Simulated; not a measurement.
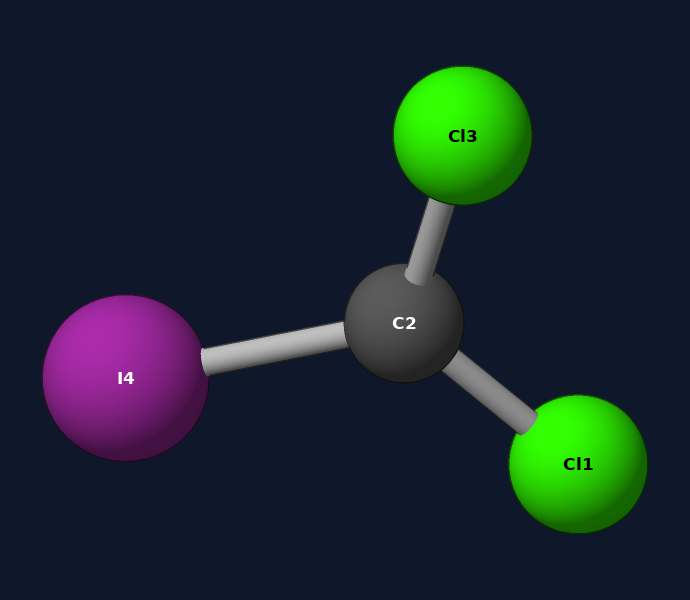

The questions are on Mulliken charges. The species has charge +1 and is a spin singlet. The computed structure is the end point of a PBE0-D4/def2-TZVP optimisation. No frequency run is at hand to confirm it as a minimum. Level of theory: RKS PBE0-D4/def2-TZVP, core potentials on I.

List the Mulliken charges.

| atom | value (e) |
| --- | --- |
| Cl1 | 0.25 |
| C2 | 0.02 |
| Cl3 | 0.25 |
| I4 | 0.48 |

Mulliken values depend strongly on the basis set and can even reverse the polarity of a bond.

Run time: the PBE0-D4/def2-TZVP run behind this (4 atoms in its input) took 21 s of wall time on 2 threads of AMD EPYC 7R13. The host was shared, and the program was a development build.
